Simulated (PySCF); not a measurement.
Run report: C₂H₇InO₂, energy and gradient calculation

C₂H₇InO₂, SMILES C[O][InH][CH2]O, computed with CAM-B3LYP/def2-SVPD, RKS, core potentials def2-svp (PySCF 2.14.0).

The geometry comes from this level: GFN2-xTB.

Figures and captions count atoms from 1; PySCF's output counts them from 0.

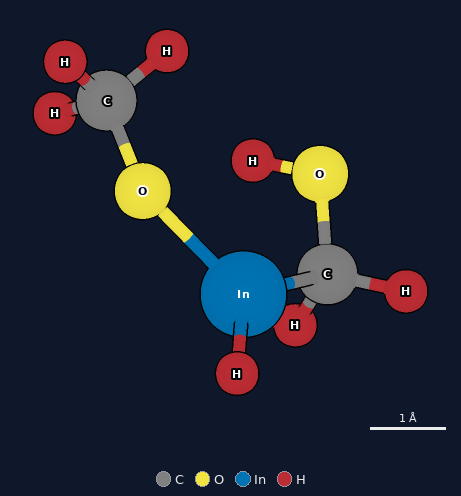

*The input geometry (ball-and-stick view, seen at a tilt). Sticks mark near contacts.*

Bond lengths as drawn: C–H 1.09 to 1.10 Å, C–In 2.33 Å, C–O 1.39 to 1.40 Å, H–In 1.75 Å, H–O 0.97 Å and In–O 1.98 Å.

Input (job.py):
```python
# C[O][InH][CH2]O
from pyscf import gto, dft

mol = gto.M(
    atom='''
C   -1.831250  -0.536210   1.023950
O   -0.553010  -0.323210   1.554600
In   1.242440   0.208670   0.919050
C    1.498570   0.501120  -1.380850
O    0.236030   0.721700  -1.928970
H   -2.126640   0.253510   0.322430
H   -1.895930  -1.504630   0.510570
H   -2.548980  -0.541770   1.851780
H    2.134510   0.308370   2.416870
H    2.093680   1.399000  -1.535950
H    2.000360  -0.373510  -1.806040
H   -0.249780  -0.113040  -1.947430
''',
    verbose=3,
    ecp={'In': 'def2-svp'},
    charge=0,
    max_memory=1860,
    basis='def2-svpd',
)

mf = dft.RKS(mol)
mf.xc = 'cam-b3lyp'
mf.conv_tol = 1e-10
mf.grids.level = 5
mf.kernel()
if not mf.converged:
    mf = mf.newton().run(mf.mo_coeff, mf.mo_occ)

etot = mf.e_tot
print(f'total energy: {etot:.8f} hartree')
grad = mf.nuc_grad_method().kernel()
dip = mf.dip_moment()
pop, q = mf.mulliken_pop()
```

Run as:
```bash
OMP_NUM_THREADS=1 python job.py
```

What the program printed:
```
converged SCF energy = -420.680401864561
total energy: -420.68040186 hartree
--------------- RKS gradients ---------------
         x                y                z
0 C    -0.0102661394    -0.0023451057    -0.0029319197
1 O     0.0134891584     0.0040385595    -0.0029351230
2 In    -0.0180146081    -0.0053891680     0.0136822830
3 C     0.0041331766     0.0044841710    -0.0318907652
4 O     0.0093729889     0.0055264577     0.0074910441
5 H     0.0022095078    -0.0025292900     0.0034524424
6 H     0.0015495759     0.0034974136     0.0024164570
7 H     0.0043884083     0.0006193602    -0.0014172196
8 H     0.0004958861    -0.0005954313     0.0075062295
9 H    -0.0042237961    -0.0021952360     0.0014265451
10 H    -0.0036888882     0.0007380725     0.0022843105
11 H     0.0005542606    -0.0058459463     0.0009271351
----------------------------------------------
Dipole moment(X, Y, Z, Debye):  1.36813, -0.79841, -1.70121
 ** Mulliken pop  **
pop of  0 C 1s            1.98352
pop of  0 C 2s            0.92993
pop of  0 C 3s           -0.40344
pop of  0 C 4s            0.05385
pop of  0 C 2px           0.61890
pop of  0 C 2py           0.73532
pop of  0 C 2pz           0.72951
pop of  0 C 3px           0.11455
pop of  0 C 3py           0.15733
pop of  0 C 3pz           0.03201
pop of  0 C 3dxy          0.01039
pop of  0 C 3dyz          0.01013
pop of  0 C 3dz^2         0.00486
pop of  0 C 3dxz          0.01822
pop of  0 C 3dx2-y2       0.01605
pop of  0 C 4dxy          0.03093
pop of  0 C 4dyz          0.00602
pop of  0 C 4dz^2         0.01239
pop of  0 C 4dxz          0.01846
pop of  0 C 4dx2-y2      -0.01594
pop of  1 O 1s            1.98782
pop of  1 O 2s            1.06523
pop of  1 O 3s            0.72187
pop of  1 O 4s            0.00793
pop of  1 O 2px           0.82573
pop of  1 O 2py           1.02314
pop of  1 O 2pz           1.01585
pop of  1 O 3px           0.50109
pop of  1 O 3py           0.69926
pop of  1 O 3pz           0.67279
pop of  1 O 4px           0.04407
pop of  1 O 4py           0.09349
pop of  1 O 4pz           0.06844
pop of  1 O 3dxy          0.00137
pop of  1 O 3dyz          0.00069
pop of  1 O 3dz^2         0.00109
pop of  1 O 3dxz          0.00324
pop of  1 O 3dx2-y2       0.00216
pop of  1 O 4dxy          0.01811
pop of  1 O 4dyz          0.00965
pop of  1 O 4dz^2         0.00581
pop of  1 O 4dxz          0.04089
pop of  1 O 4dx2-y2       0.01722
pop of  2 In 4s           2.60352
pop of  2 In 5s          -0.59956
pop of  2 In 6s           0.91203
pop of  2 In 7s           0.33385
pop of  2 In 8s          -0.01181
pop of  2 In 4px          1.07338
pop of  2 In 4py          1.08229
pop of  2 In 4pz          1.06809
pop of  2 In 5px          0.92944
pop of  2 In 5py          0.91621
pop of  2 In 5pz          0.93668
pop of  2 In 6px          0.32227
pop of  2 In 6py          0.08848
pop of  2 In 6pz          0.56689
pop of  2 In 7px          0.03240
pop of  2 In 7py         -0.00091
pop of  2 In 7pz          0.15245
pop of  2 In 4dxy         1.92984
pop of  2 In 4dyz         1.92639
pop of  2 In 4dz^2        1.91969
pop of  2 In 4dxz         1.92801
pop of  2 In 4dx2-y2      1.92651
pop of  2 In 5dxy         0.08282
pop of  2 In 5dyz         0.08141
pop of  2 In 5dz^2        0.11050
pop of  2 In 5dxz         0.10423
pop of  2 In 5dx2-y2      0.08304
pop of  2 In 6dxy        -0.00202
pop of  2 In 6dyz        -0.00193
pop of  2 In 6dz^2       -0.00639
pop of  2 In 6dxz        -0.00628
pop of  2 In 6dx2-y2     -0.00232
pop of  3 C 1s            1.98408
pop of  3 C 2s            0.92790
pop of  3 C 3s           -0.20932
pop of  3 C 4s            0.05741
pop of  3 C 2px           0.61999
pop of  3 C 2py           0.74780
pop of  3 C 2pz           0.65191
pop of  3 C 3px           0.13149
pop of  3 C 3py           0.13706
pop of  3 C 3pz           0.31877
pop of  3 C 3dxy          0.01501
pop of  3 C 3dyz          0.00344
pop of  3 C 3dz^2         0.00875
pop of  3 C 3dxz          0.01371
pop of  3 C 3dx2-y2       0.01188
pop of  3 C 4dxy          0.02948
pop of  3 C 4dyz         -0.00659
pop of  3 C 4dz^2         0.01213
pop of  3 C 4dxz          0.02721
pop of  3 C 4dx2-y2      -0.00734
pop of  4 O 1s            1.98772
pop of  4 O 2s            1.08569
pop of  4 O 3s            0.61924
pop of  4 O 4s            0.07719
pop of  4 O 2px           0.86704
pop of  4 O 2py           0.94619
pop of  4 O 2pz           1.08004
pop of  4 O 3px           0.44562
pop of  4 O 3py           0.48746
pop of  4 O 3pz           0.66266
pop of  4 O 4px           0.00661
pop of  4 O 4py           0.02429
pop of  4 O 4pz           0.05817
pop of  4 O 3dxy          0.00406
pop of  4 O 3dyz          0.00122
pop of  4 O 3dz^2         0.00232
pop of  4 O 3dxz          0.00238
pop of  4 O 3dx2-y2       0.00376
pop of  4 O 4dxy          0.02213
pop of  4 O 4dyz          0.00158
pop of  4 O 4dz^2         0.01285
pop of  4 O 4dxz          0.00690
pop of  4 O 4dx2-y2       0.00574
pop of  5 H 1s            0.76769
pop of  5 H 2s            0.38020
pop of  5 H 2px           0.00364
pop of  5 H 2py           0.00972
pop of  5 H 2pz           0.00841
pop of  5 H 3px           0.02401
pop of  5 H 3py           0.02465
pop of  5 H 3pz          -0.01082
pop of  6 H 1s            0.77037
pop of  6 H 2s            0.35527
pop of  6 H 2px           0.00279
pop of  6 H 2py           0.01224
pop of  6 H 2pz           0.00659
pop of  6 H 3px           0.00983
pop of  6 H 3py           0.03351
pop of  6 H 3pz          -0.02575
pop of  7 H 1s            0.76957
pop of  7 H 2s            0.39625
pop of  7 H 2px           0.00681
pop of  7 H 2py           0.00482
pop of  7 H 2pz           0.00994
pop of  7 H 3px           0.01318
pop of  7 H 3py          -0.00687
pop of  7 H 3pz           0.03158
pop of  8 H 1s            0.66568
pop of  8 H 2s            0.28513
pop of  8 H 2px           0.00189
pop of  8 H 2py           0.00046
pop of  8 H 2pz           0.00478
pop of  8 H 3px          -0.00422
pop of  8 H 3py          -0.00115
pop of  8 H 3pz          -0.00522
pop of  9 H 1s            0.75977
pop of  9 H 2s            0.39597
pop of  9 H 2px           0.00544
pop of  9 H 2py           0.01135
pop of  9 H 2pz           0.00590
pop of  9 H 3px           0.00980
pop of  9 H 3py           0.03343
pop of  9 H 3pz           0.00071
pop of  10 H 1s           0.75859
pop of  10 H 2s           0.31689
pop of  10 H 2px          0.00488
pop of  10 H 2py          0.01100
pop of  10 H 2pz          0.00664
pop of  10 H 3px          0.00804
pop of  10 H 3py          0.00809
pop of  10 H 3pz          0.01722
pop of  11 H 1s           0.71105
pop of  11 H 2s           0.04848
pop of  11 H 2px          0.01874
pop of  11 H 2py          0.02818
pop of  11 H 2pz          0.01634
pop of  11 H 3px          0.01009
pop of  11 H 3py         -0.00006
pop of  11 H 3pz          0.01368
 ** Mulliken atomic charges  **
charge of    0C =      0.93701
charge of    1O =     -0.82696
charge of    2In =      0.52079
charge of    3C =      0.52523
charge of    4O =     -0.41084
charge of    5H =     -0.20749
charge of    6H =     -0.16485
charge of    7H =     -0.22528
charge of    8H =      0.05264
charge of    9H =     -0.22237
charge of   10H =     -0.13136
charge of   11H =      0.15349
```

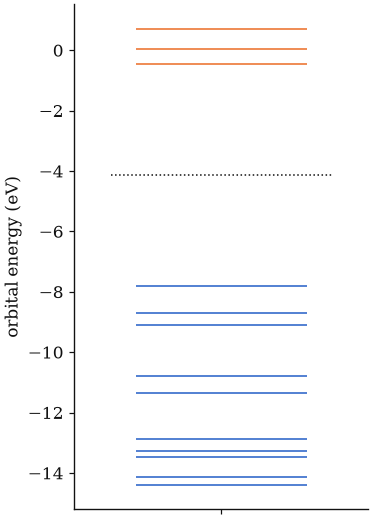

*Orbital energies near the frontier; the dotted line parts filled from empty levels, and levels within 0.02 eV of each other stand side by side.*

Highest filled −7.82 eV, lowest empty −0.46 eV, 7.36 eV apart.

Results in brief:

```csv
quantity,value
outcome,converged
total energy,−420.680402 hartree
basis functions,174
largest force,1.670 eV/Å
HOMO,−7.82 eV
LUMO,−0.46 eV
dipole moment,2.32 D
hardware,"1 thread of Intel Xeon @ 2.50GHz (Skylake/Cascade Lake), 189 GiB of memory available, shared host"
wall time,10 min
peak memory,2.3 GiB
```
